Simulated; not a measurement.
# States layer by layer in Sr/Pd(111)

The density of states of Sr/Pd(111), projected onto the atoms of each layer (LDA, 6 × 6 k-points in the plane). Symbols along the top name the layers, the dashed line is the Fermi level. The brightest or darkest 1 % of values share one colour.

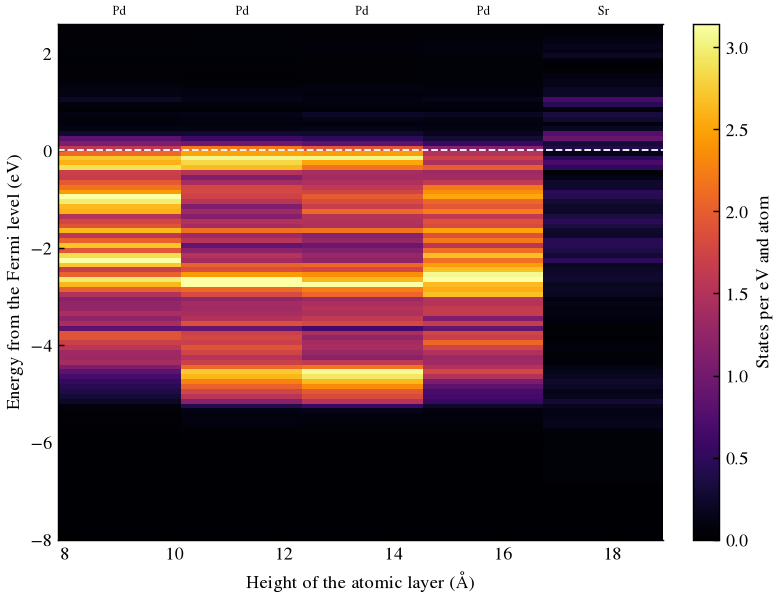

Within 1 eV of the Fermi level the Pd layer at 9.0 Å has the most states, 1.38 per eV and atom, and the Sr layer at 17.8 Å (one atom a cell, where full layers have four) the fewest, 0.36. There is one Sr atom to 26.2 Å² of surface. Sr sits on the upper face alone, in hcp hollows; whether it would rather sit elsewhere isn't told here. The lower face is bare. Only some of the empty bands were computed, so the map stops below the last of them and may lack states near its top.

Measured cost: 5.1 min on 4 threads of Arm Neoverse V1, shared host (relaxation of atoms and DOS, LDA, SrPd16, 17 atoms, k-mesh 6×6×1, cutoff 420 eV).
